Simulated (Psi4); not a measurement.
Single-point calculation of NH3 (charge +1)

NH3, charge +1, multiplicity 2, SMILES [NH3+], computed with CCSD(T)/cc-pVDZ, UHF (Psi4 1.11).

The geometry was optimised with B3LYP/aug-cc-pVDZ.

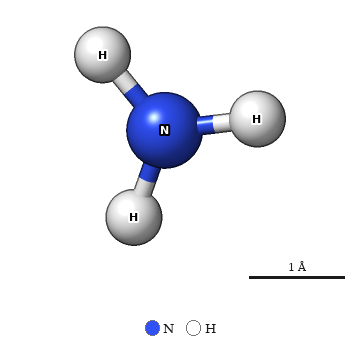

The structure as given in the input (ball-and-stick view, seen at a tilt). Bond lengths as drawn: H–N 1.03 Å.

## Key numbers

```csv
quantity,value
outcome,converged
total energy,−56.050382 hartree
SCF energy,−55.885027 hartree
MP2 energy,−56.027058 hartree
CCSD energy,−56.047927 hartree
correlation energy,−0.165355 hartree
(T) correction,−0.002455 hartree
basis functions,29
T1 diagnostic,0.009
⟨S²⟩,0.761
hardware,"1 thread of AMD EPYC (Zen 5), 192 GiB of memory available, shared host"
wall time,3.9 s
peak memory,0.2 GiB
```

## Input file (h3n.in)
```
memory 1600 mb

molecule {
  1 2
  N      0.00019842    -0.00118108    -0.00047243
  H      0.96706923    -0.45385930     1.62639846
  H     -1.88430828    -0.45522935    -0.17060825
  H      0.91790612     0.90549251    -1.45726230
  units bohr
  symmetry c1
}

set basis cc-pVDZ
set reference uhf
set scf_type pk
set freeze_core true

result, w = energy("ccsd(t)", return_wfn=True)
```

Launch command:
```bash
psi4 -i h3n.in -o h3n.out -n 1
```

## Output
```
Psi4 1.11 release

   => Loading Basis Set <=

    Name: CC-PVDZ
    Role: ORBITAL
    Keyword: BASIS

         ---------------------------------------------------------
                                   SCF
                              UHF Reference
                        1 Threads,   1525 MiB Core
         ---------------------------------------------------------

  ==> Geometry <==

    Molecular point group: c1
    Full point group: C1

    Geometry (in Bohr), charge = 1, multiplicity = 2:

       Center              X                  Y                   Z               Mass
    ------------   -----------------  -----------------  -----------------  -----------------
         N           -0.000004250533     0.000003131224     0.000003243688    14.003074004430
         H            0.966866559467    -0.452675088776     1.626874133688     1.007825032230
         H           -1.884510950533    -0.454045138776    -0.170132576312     1.007825032230
         H            0.917703449467     0.906676721224    -1.456786626312     1.007825032230

  Running in c1 symmetry.

  Rotational constants: A =     10.51698  B =     10.51658  C =      5.25839 [cm^-1]
  Rotational constants: A = 315291.27799  B = 315279.28349  C = 157642.64037 [MHz]
  Nuclear repulsion =   11.682107521982644

  Charge       = 1
  Multiplicity = 2
  Electrons    = 9
  Nalpha       = 5
  Nbeta        = 4

  ==> Algorithm <==

  SCF Algorithm Type is PK.
  DIIS enabled.
  MOM disabled.
  Fractional occupation disabled.
  Guess Type is SAD.
  Energy threshold   = 1.00e-08
  Density threshold  = 1.00e-08
  Integral threshold = 1.00e-12

  ==> Primary Basis <==

  Basis Set: CC-PVDZ
    Blend: CC-PVDZ
    Number of shells: 15
    Number of basis functions: 29
    Number of Cartesian functions: 30
    Spherical Harmonics?: true
    Max angular momentum: 2

  ==> Integral Setup <==

  Using in-core PK algorithm.
   Calculation information:
      Number of atoms:                   4
      Number of AO shells:              15
      Number of primitives:             37
      Number of atomic orbitals:        30
      Number of basis functions:        29

      Integral cutoff                 1.00e-12
      Number of threads:                 1

  Performing in-core PK
  Using 189660 doubles for integral storage.
  We computed 7260 shell quartets total.
  Whereas there are 7260 unique shell quartets.

  ==> DiskJK: Disk-Based J/K Matrices <==

    J tasked:                  Yes
    K tasked:                  Yes
    wK tasked:                  No
    Memory [MiB]:             1144
    Schwarz Cutoff:          1E-12

  Minimum eigenvalue in the overlap matrix is 3.4054076843E-02.
  Reciprocal condition number of the overlap matrix is 8.1625433119E-03.
    Using symmetric orthogonalization.

  ==> Pre-Iterations <==

  SCF Guess: Superposition of Atomic Densities via on-the-fly atomic UHF (no occupation information).

   -------------------------
    Irrep   Nso     Nmo
   -------------------------
     A         29      29
   -------------------------
    Total      29      29
   -------------------------

  ==> Iterations <==

                        Total Energy        Delta E     RMS |[F,P]|

   @UHF iter SAD:   -55.63392124799006   -5.56339e+01   0.00000e+00
   @UHF iter   1:   -55.85174202794698   -2.17821e-01   7.29293e-03 DIIS/ADIIS
   @UHF iter   2:   -55.88192588157590   -3.01839e-02   2.14123e-03 DIIS/ADIIS
   @UHF iter   3:   -55.88447330406801   -2.54742e-03   8.36817e-04 DIIS/ADIIS
   @UHF iter   4:   -55.88486357845398   -3.90274e-04   3.29551e-04 DIIS/ADIIS
   @UHF iter   5:   -55.88500446658504   -1.40888e-04   1.20096e-04 DIIS/ADIIS
   @UHF iter   6:   -55.88502663627226   -2.21697e-05   1.97129e-05 DIIS
   @UHF iter   7:   -55.88502716756523   -5.31293e-07   3.36298e-06 DIIS
   @UHF iter   8:   -55.88502717835570   -1.07905e-08   4.04467e-07 DIIS
   @UHF iter   9:   -55.88502717846415   -1.08450e-10   5.47162e-08 DIIS
   @UHF iter  10:   -55.88502717846643   -2.28084e-12   7.51535e-09 DIIS
  Energy and wave function converged.

  ==> Post-Iterations <==

   @Spin Contamination Metric:   1.082036797E-02
   @S^2 Expected:                7.500000000E-01
   @S^2 Observed:                7.608203680E-01
   @S   Expected:                5.000000000E-01
   @S   Observed:                5.000000000E-01

    Orbital Energies [Eh]
    ---------------------

    Alpha Occupied:

       1A    -16.017741     2A     -1.582251     3A     -1.055154
       4A     -1.055147     5A     -0.917692

    Alpha Virtual:

       6A     -0.105081     7A     -0.012579     8A     -0.012578
       9A      0.407054    10A      0.407308    11A      0.407322
      12A      0.543035    13A      0.685997    14A      0.685998
      15A      0.997138    16A      0.997145    17A      1.004027
      18A      1.309266    19A      1.583430    20A      1.583440
      21A      1.584376    22A      1.796588    23A      2.119629
      24A      2.119647    25A      2.150686    26A      2.150704
      27A      2.754735    28A      2.829144    29A      2.829167

    Beta Occupied:

       1A    -15.980172     2A     -1.451658     3A     -1.026828
       4A     -1.026821

    Beta Virtual:

       5A     -0.228900     6A     -0.087659     7A     -0.004025
       8A     -0.004025     9A      0.405098    10A      0.405112
      11A      0.438961    12A      0.704692    13A      0.704693
      14A      0.717357    15A      1.041671    16A      1.041678
      17A      1.049591    18A      1.303793    19A      1.586667
      20A      1.586676    21A      1.594085    22A      1.882933
      23A      2.126451    24A      2.126469    25A      2.222232
      26A      2.222250    27A      2.785740    28A      2.845839
      29A      2.845862

    Final Occupation by Irrep:
              A
    DOCC [     4 ]
    SOCC [     1 ]
    NA   [     5 ]
    NB   [     4 ]

  @UHF Final Energy:   -55.88502717846643

   => Energetics <=

    Nuclear Repulsion Energy =             11.6821075219826440
    One-Electron Energy =                 -95.0208030246114390
    Two-Electron Energy =                  27.4536683241623614
    Total Energy =                        -55.8850271784664301

  UHF NO Occupations:
  HONO-2 :    3  A 1.9989496
  HONO-1 :    4  A 1.9966843
  HONO-0 :    5  A 1.0000000
  LUNO+0 :    6  A 0.0033157
  LUNO+1 :    7  A 0.0010504
  LUNO+2 :    8  A 0.0010503
  LUNO+3 :    9  A 0.0000004

Computation Completed

Properties will be evaluated at   0.000000,   0.000000,   0.000000 [a0]

Properties computed using the SCF density matrix

 Multipole Moments:

 ------------------------------------------------------------------------------------
     Multipole            Electronic (a.u.)      Nuclear  (a.u.)        Total (a.u.)
 ------------------------------------------------------------------------------------

 L = 1.  Multiply by 2.5417464519 to convert [e a0] to [Debye]
 Dipole X            :         -0.0000126            0.0000293            0.0000167
 Dipole Y            :          0.0000072           -0.0000216           -0.0000144
 Dipole Z            :          0.0000082           -0.0000224           -0.0000141
 Magnitude           :                                                    0.0000262

 ------------------------------------------------------------------------------------

	total time  =          1 seconds =       0.02 minutes
 MINTS: Wrapper to libmints.

   Calculation information:
      Number of threads:                 1
      Number of atoms:                   4
      Number of AO shells:              15
      Number of SO shells:              15
      Number of primitives:             37
      Number of atomic orbitals:        30
      Number of basis functions:        29

      Number of irreps:                  1
      Integral cutoff                 1.00e-12
      Number of functions per irrep: [  29 ]

 OEINTS: Overlap, kinetic, potential, dipole, and quadrupole integrals
         stored in file 35.

      Computing two-electron integrals...done
      Computed 89780 non-zero two-electron integrals.
        Stored in file 33.

	Wfn Parameters:
	--------------------
	Wavefunction         = CCSD_T
	Number of irreps     = 1
	Number of MOs        = 29
	Number of active MOs = 28
	AO-Basis             = NONE
	Semicanonical        = false
	Reference            = UHF
	Print Level          = 1

	IRREP	# MOs	# FZDC	# DOCC	# SOCC	# VIRT	# FZVR
	-----	-----	------	------	------	------	------
	 A	   29	    1	    3	    1	    24	    0
	Transforming integrals...
	IWL integrals will be deleted.
	(OO|OO)...
	Presorting SO-basis two-electron integrals.
	Sorting File: SO Ints (nn|nn) nbuckets = 1
	Constructing frozen core operators
	Starting AA/AB first half-transformation.
	Sorting AA/AB half-transformed integrals.
	Starting BB first half-transformation.
	Sorting BB half-transformed integrals.
	First half integral transformation complete.
	Starting AA second half-transformation.
	Starting AB second half-transformation.
	Starting BB second half-transformation.
	Two-electron integral transformation complete.
	(OO|OV)...
	Starting AA second half-transformation.
	Starting AB second half-transformation.
	Starting BB second half-transformation.
	Two-electron integral transformation complete.
	(OO|VV)...
	Starting AA second half-transformation.
	Starting AB second half-transformation.
	Starting BB second half-transformation.
	Two-electron integral transformation complete.
	(OV|OO)...
	Starting AA/AB first half-transformation.
	Sorting AA/AB half-transformed integrals.
	Starting BB first half-transformation.
	Sorting BB half-transformed integrals.
	First half integral transformation complete.
	Starting AA second half-transformation.
	Starting AB second half-transformation.
	Starting BB second half-transformation.
	Two-electron integral transformation complete.
	(OV|OV)...
	Starting AA second half-transformation.
	Starting AB second half-transformation.
	Starting BB second half-transformation.
	Two-electron integral transformation complete.
	(OV|VV)...
	Starting AA second half-transformation.
	Starting AB second half-transformation.
	Starting BB second half-transformation.
	Two-electron integral transformation complete.
	(VV|OO)...
	Starting AA/AB first half-transformation.
	Sorting AA/AB half-transformed integrals.
	Starting BB first half-transformation.
	Sorting BB half-transformed integrals.
	First half integral transformation complete.
	Starting AA second half-transformation.
	Starting AB second half-transformation.
	Starting BB second half-transformation.
	Two-electron integral transformation complete.
	(VV|OV)...
	Starting AA second half-transformation.
	Starting AB second half-transformation.
	Starting BB second half-transformation.
	Two-electron integral transformation complete.
	(VV|VV)...
	Starting AA second half-transformation.
	Starting AB second half-transformation.
	Starting BB second half-transformation.
	Two-electron integral transformation complete.
	Frozen core energy     =    -47.81537930245571

	Size of irrep 0 of <AB|CD> integrals:      0.076 (MW) /      0.609 (MB)
	Total:                                     0.076 (MW) /      0.609 (MB)

	Size of irrep 0 of <ab|cd> integrals:      0.090 (MW) /      0.720 (MB)
	Total:                                     0.090 (MW) /      0.720 (MB)

	Size of irrep 0 of <Ab|Cd> integrals:      0.360 (MW) /      2.880 (MB)
	Total:                                     0.360 (MW) /      2.880 (MB)

	Size of irrep 0 of <IA|BC> integrals:      0.055 (MW) /      0.442 (MB)
	Total:                                     0.055 (MW) /      0.442 (MB)

	Size of irrep 0 of <ia|bc> integrals:      0.047 (MW) /      0.375 (MB)
	Total:                                     0.047 (MW) /      0.375 (MB)

	Size of irrep 0 of <Ia|Bc> integrals:      0.060 (MW) /      0.480 (MB)
	Total:                                     0.060 (MW) /      0.480 (MB)

	Size of irrep 0 of <iA|bC> integrals:      0.043 (MW) /      0.346 (MB)
	Total:                                     0.043 (MW) /      0.346 (MB)

	Size of irrep 0 of tIjAb amplitudes:       0.007 (MW) /      0.058 (MB)
	Total:                                     0.007 (MW) /      0.058 (MB)

	Nuclear Rep. energy          =     11.68210752198264
	SCF energy                   =    -55.88502717846643
	One-electron energy          =    -31.38795860912877
	Two-electron (AA) energy     =      3.10006098282853
	Two-electron (BB) energy     =      1.38941845091902
	Two-electron (AB) energy     =      7.14672377738779
	Two-electron energy          =     11.63620321113534
	Reference energy             =    -55.88502717846649

	total time  =          0 seconds =       0.00 minutes
            **************************
            *                        *
            *        CCENERGY        *
            *                        *
            **************************

    Nuclear Rep. energy (wfn)     =   11.682107521982644
    SCF energy          (wfn)     =  -55.885027178466430
    Reference energy    (file100) =  -55.885027178466494

    Input parameters:
    -----------------
    Wave function   =     CCSD_T
    Reference wfn   =     UHF
    Brueckner       =     No
    Memory (Mbytes) =     1600.0
    Maxiter         =     50
    R_Convergence   =     1.0e-07
    E_Convergence   =     1.0e-06
    Restart         =     Yes
    DIIS            =     Yes
    AO Basis        =     NONE
    ABCD            =     NEW
    Cache Level     =     2
    Cache Type      =     LRU
    Print Level     =     1
    Num. of threads =     1
    # Amps to Print =     10
    Print MP2 Amps? =     No
    Analyze T2 Amps =     No
    Print Pair Ener =     No
    Local CC        =     No
    SCS-MP2         =     False
    SCSN-MP2        =     False
    SCS-CCSD        =     False

MP2 correlation energy -0.1420306733692068
                Solving CC Amplitude Equations
                ------------------------------
  Iter             Energy              RMS        T1Diag      D1Diag    New D1Diag    D2Diag
  ----     ---------------------    ---------   ----------  ----------  ----------   --------
     0        -0.142030673369207    0.000e+00    0.000000    0.000000    0.000000    0.000000
     1        -0.157375434543341    3.482e-02    0.005331    0.000000    0.000000    0.000000
     2        -0.162388431132400    1.355e-02    0.008236    0.000000    0.000000    0.000000
     3        -0.162829189076678    4.600e-03    0.009277    0.000000    0.000000    0.000000
     4        -0.162889726566327    1.571e-03    0.009507    0.000000    0.000000    0.000000
     5        -0.162897545202115    4.267e-04    0.009511    0.000000    0.000000    0.000000
     6        -0.162899506972122    1.091e-04    0.009494    0.000000    0.000000    0.000000
     7        -0.162899539923084    2.620e-05    0.009488    0.000000    0.000000    0.000000
     8        -0.162899518311403    4.899e-06    0.009486    0.000000    0.000000    0.000000
     9        -0.162899552923356    9.966e-07    0.009486    0.000000    0.000000    0.000000
    10        -0.162899556145113    1.983e-07    0.009486    0.000000    0.000000    0.000000
    11        -0.162899554797811    4.794e-08    0.009486    0.000000    0.000000    0.000000

    Iterations converged.

    Largest TIA Amplitudes:
              0   0        -0.0098714735
              0   3         0.0074748268
              2   1        -0.0072640741
              1   2        -0.0072638879
              3   6        -0.0064904926
              1  13         0.0044644987
              2  14         0.0044644524
              2   4         0.0037341825
              1   5        -0.0037337987
              2  17         0.0029342212

    Largest Tia Amplitudes:
              0  17        -0.0068252348
              0   6        -0.0061648194
              2  18         0.0046799845
              1  19         0.0046798862
              2   8         0.0044926908
              1   7         0.0044923941
              1  14         0.0043010006
              2  15         0.0043009872
              1   5         0.0028340055
              2   4         0.0028340019

    Largest TIJAB Amplitudes:
      3   2   8   6         0.0195648476
      3   1   7   6         0.0195646896
      2   1   5   4         0.0177765748
      3   2   6   1        -0.0174191886
      3   1   6   2        -0.0174190788
      3   1   9   3         0.0141903697
      3   2  10   3         0.0137135322
      2   1   8   7        -0.0128828383
      3   0   6   0        -0.0117852195
      3   0  11   6        -0.0113801089

    Largest Tijab Amplitudes:
      2   1   5   4        -0.0177221622
      2   1   8   7        -0.0120502367
      2   1   7   2         0.0103358612
      2   1   8   3        -0.0103357098
      2   0  11   0         0.0102865653
      1   0  10   0         0.0102865592
      2   1   3   2         0.0079068059
      1   0   3   1        -0.0069787551
      2   0   2   1        -0.0069787279
      2   0   8   1        -0.0069678656

    Largest TIjAb Amplitudes:
      3   0   3   0         0.0362254980
      2   2   4   4         0.0291188252
      1   1   5   5        -0.0287943162
      3   0   0   0        -0.0287303233
      2   2   1   2        -0.0269296003
      1   1   2   3        -0.0269285838
      2   2   8   8        -0.0258092884
      1   1   7   7        -0.0258090647
      3   2   6   8        -0.0252534097
      3   1   6   7        -0.0252532160

    SCF energy       (wfn)                    =  -55.885027178466430
    Reference energy (file100)                =  -55.885027178466494

    Opposite-spin MP2 correlation energy      =   -0.111975329163229
    Same-spin MP2 correlation energy          =   -0.030055344205978
    Singles MP2 correlation energy            =   -0.000000000000000
    MP2 correlation energy                    =   -0.142030673369207
      * MP2 total energy                      =  -56.027057851835700

    Opposite-spin CCSD correlation energy     =   -0.133558177510973
    Same-spin CCSD correlation energy         =   -0.029341377286838
    Singles CCSD correlation energy           =   -0.000000000000000
    CCSD correlation energy                   =   -0.162899554797811
      * CCSD total energy                     =  -56.047926733264305

            **************************
            *                        *
            *        CCTRIPLES       *
            *                        *
            **************************

    Wave function   =    CCSD_T
    Reference wfn   =      UHF

    Nuclear Rep. energy (wfn)                =   11.682107521982644
    SCF energy          (wfn)                =  -55.885027178466430
    Reference energy    (file100)            =  -55.885027178466494
    CCSD energy         (file100)            =   -0.162899554797811
    Total CCSD energy   (file100)            =  -56.047926733264305

    Number of ijk index combinations:
    Spin Case AAA:                                   4
    Spin Case BBB:                                   1
    Spin Case AAB:                                  18
    Spin Case ABB:                                  12
    AAA (T) energy                             =   -0.000052936794463
    BBB (T) energy                             =   -0.000009853071973
    AAB (T) energy                             =   -0.001492485131318
    ABB (T) energy                             =   -0.000900191645481
    (T) energy                                   =   -0.002455466643235
      * CCSD(T) total energy                     =  -56.050382199907538

    Psi4 run time: 0:00:02.77
```
